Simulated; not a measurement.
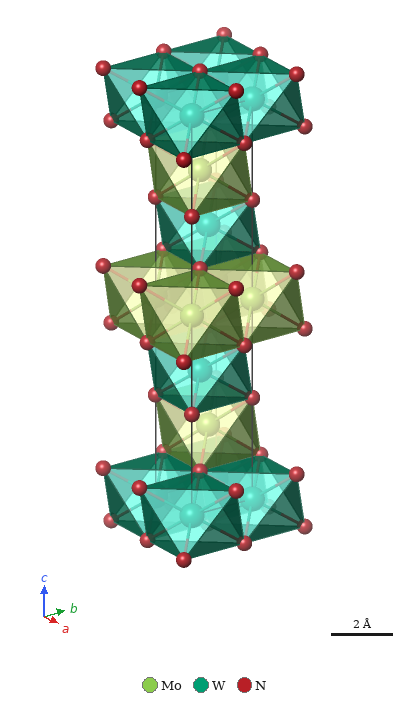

**Figure 1.** The input geometry (polyhedral view of the cell 3 times as large as that of the calculation, set on its symmetry axes, seen slightly off an axis; polyhedra are completed across the faces of the cell).

**MoWN2: phonon calculation**

System: MoWN2 (R-3m, 4 atoms in the cell).
Method: DFT PBE, scalar-relativistic, plane waves, PAW.

The run did not end well. It belongs to a series of runs on one base structure; here: phonons at rest.

Input
```yaml
crystal:
  lattice:
    - [1.6176083533, 0.9339266182, 4.5223827726]
    - [-1.6176083533, 0.9339266182, 4.5223827726]
    - [0.0, -1.8678532364, 4.5223827726]
  atoms:
    - { symbol: Mo, position: [0.5, 0.5, 0.5] }
    - { symbol: W, position: [0.0, 0.0, 0.0] }
    - { symbol: "N", position: [0.7471851534, 0.7471851534, 0.7471851534] }
    - { symbol: "N", position: [0.2528148466, 0.2528148466, 0.2528148466] }
basis:
  ecutwfc: 420
kpoints:
  mp_grid: { grid: [18, 18, 18] }
hamiltonian:
  xc: pbe
scf:
  occupations: { method: fermi_dirac, width: 0.15 }
output:
  eigenvalues: true
phonons:
  method: dfpt
  eigenvectors: true
```

Machine: 1 thread of Intel Xeon (Sapphire Rapids), 64 GiB of memory available, shared host.

Command:
```bash
dft run input.yaml --threads 1 --pin off --max-ram 3072MiB --backend cpu --events-out ev --progress --plain --runs-dir out
```

Log
```
band count auto-derived: 24 (N_el = 38.0; filled up to band 19; 23 by the electrons, moments and atoms)
Engine: dft, x86_64-unknown-linux-gnu
Pseudopotentials: kind: paw
Pseudopotential: Mo, paw, valence charge 14, recommended cutoff 420 eV (normal), Mo.paw
Pseudopotential: W, paw, valence charge 14, recommended cutoff 420 eV (normal), W.paw
Pseudopotential: N, paw, valence charge 5, recommended cutoff 420 eV (normal), N.paw
Functional definition: PBE
  parameter kappa = 0.804
  parameter beta = 0.06672455060314922
  exchange = pbe_x(kappa = kappa, mu = beta*pi^2/3)
  correlation = pbe_c(beta = beta)
Crystal: 4 atoms, lattice volume = 40.993 Å³
Basis set: ecut = 420 eV, 831 PW (Γ), exchange–correlation on 72×72×72 points (8 copies of the dense FFT grid, shifted against one another)
Bands: 24, of which v1, the nominal top of the filled ones, is band 19 counted from 1 (18 counted from 0)
Symmetry: 12 space group operations
k-points: 1550 of 5832 (irreducible under 2 space group operations, time reversal used)
Non-local potential: Mo, projectors of the file, l = 0: 3, l = 1: 2, l = 2: 2, l = 3: 1
Non-local potential: W, projectors of the file, l = 0: 3, l = 1: 2, l = 2: 2, l = 3: 1
Non-local potential: N, projectors of the file, l = 0: 2, l = 1: 2, l = 2: 1
PAW form: soft (Blöchl's): semilocal exchange-correlation on the pseudo side does not see the compensation charge
PAW one-centre angular grid: Mo, 590 points (default); XC on 64 Gauss nodes
PAW one-centre angular grid: W, 590 points (default); XC on 64 Gauss nodes
PAW one-centre angular grid: N, 110 points (default); XC on 64 Gauss nodes
Initial density: superposition of atomic densities (neutral atoms: chi_scale 0, normalization atom), corrected by the library's trained network
Initial wavefunctions: pseudopotential atomic-orbital guess
Functional: x = pbe(κ = 0.804, μ = 0.2195149727645171), c = pbe(β = 0.06672455060314922)
SCF iter   1: F=—  HF=-16108.494574 eV  |F-HF|=—  |Δ(HF+E_count)|=         —  Δρ=8.47e-3  dr2=2.93e-2  ethr=1.77e-3  ⟨swp⟩=5.1  Hψ=368529  notcnv=0  defer=35
automatic band count: the SCF goes on with 29 bands, as 24 were too few: the levels above may hold too much charge
preconditioner: auto → Kerker (q_TF=auto, 2.694 Å⁻¹)  [metal: Δε(μ)=0.004 eV  Ē_g=11.539 eV  σ=0.150 eV  W_gap=0.01  n_scr=14 (ndim 8)  ℏωp=27.2 eV  f_vac=0.000  D(μ)=3.03/eV (n_scr^D=28)]
SCF iter   2: F=—  HF=-16108.494034 eV  |F-HF|=—  |Δ(HF+E_count)|=   5.40e-4  Δρ=4.52e-3  dr2=8.86e-3  ethr=7.71e-5  ⟨swp⟩=1.0  Hψ=57356  notcnv=0  defer=33
SCF iter   3: F=—  HF=-16108.493960 eV  |F-HF|=—  |Δ(HF+E_count)|=   7.44e-5  Δρ=4.38e-4  dr2=9.12e-5  ethr=2.33e-5  ⟨swp⟩=1.0  Hψ=43957  notcnv=0  defer=33
SCF iter   4: F=—  HF=-16108.493953 eV  |F-HF|=—  |Δ(HF+E_count)|=   6.37e-6  Δρ=1.04e-4  dr2=5.58e-6  ethr=2.40e-7  ⟨swp⟩=2.3  Hψ=56358  notcnv=0  defer=33
SCF iter   5: F=—  HF=-16108.493953 eV  |F-HF|=—  |Δ(HF+E_count)|=   1.94e-7  Δρ=2.54e-5  dr2=1.89e-7  ethr=1.47e-8  ⟨swp⟩=1.7  Hψ=49729  notcnv=0  defer=33
SCF iter   6: F=—  HF=-16108.493953 eV  |F-HF|=—  |Δ(HF+E_count)|=   3.61e-8  Δρ=4.33e-6  dr2=9.25e-9  ethr=4.96e-10  ⟨swp⟩=2.4  Hψ=68628  notcnv=0  defer=33
SCF iter   7: F=—  HF=-16108.493953 eV  |F-HF|=—  |Δ(HF+E_count)|=  4.47e-10  Δρ=9.65e-7  dr2=4.85e-10  ethr=2.43e-11  ⟨swp⟩=2.5  Hψ=64915  notcnv=0  defer=33
SCF iter   8: F=—  HF=-16108.493953 eV  |F-HF|=—  |Δ(HF+E_count)|=  3.64e-11  Δρ=2.16e-7  dr2=1.87e-11  ethr=1.28e-12  ⟨swp⟩=1.7  Hψ=54764  notcnv=0  defer=33
SCF iter   9: F=-16108.493953 eV  HF=-16108.493953 eV  |F-HF|=1.82e-12  |Δ(HF+E_count)|=  5.46e-12  Δρ=3.36e-8  dr2=4.72e-13  ethr=1.00e-12  ⟨swp⟩=7.4  Hψ=177370  notcnv=0
SCF 1 converged in 9 iterations: F = -16108.493953 eV  dr2 = 4.72e-13
  greatest PAW one-centre occupation: 1.000 electrons in one spin orbital (limit 2), on the W atom at site 1 (counted from 0), in its partial waves of l = 0
```

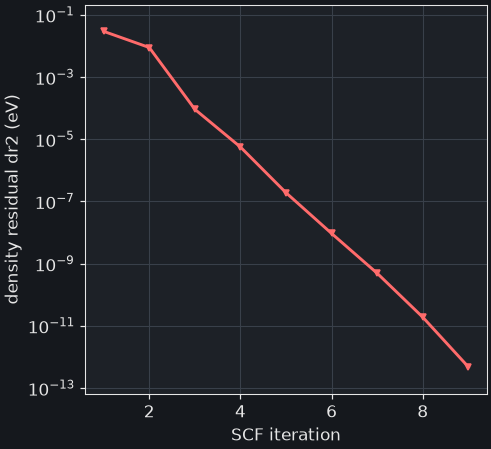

**Figure 2.** Convergence of the self-consistent field: density residual dr2 against the SCF iteration. The run ended after 9 iterations.

```
DFPT response loops at Γ: preconditioner auto → Kerker (q_TF=auto, 2.694 Å⁻¹) (partly filled bands, converged f_vac=0.000); β = 1.00, the filter's whole step (`scf.mixing.beta` (0.50) is not read by the response loops under this deck's `scf.mixing.preconditioner`; to damp them name `kerker` or `kerker_dos`, under which they read `scf.mixing.beta`, and type it under 1.00, their step now; both keys bind the ground state too); Broyden in place of MSR1
the response loops of the zone centre start from zero, take more passes and end by a threshold: the memory limit or budget leaves too little room for the subspace of the ground state's own states beside the solves, or none could be made (phonons.method)
```

What the run reported

| quantity | value |
| --- | --- |
| outcome | stopped at the time limit |
| space group (tolerance 0.01 Å) | R-3m (166) |
| wall time | 13 min |
| peak memory | 2 GiB |

Diagnosis

The run was cut off by its time limit, so the output is incomplete. Results for this metal are sensitive to the k-point mesh.
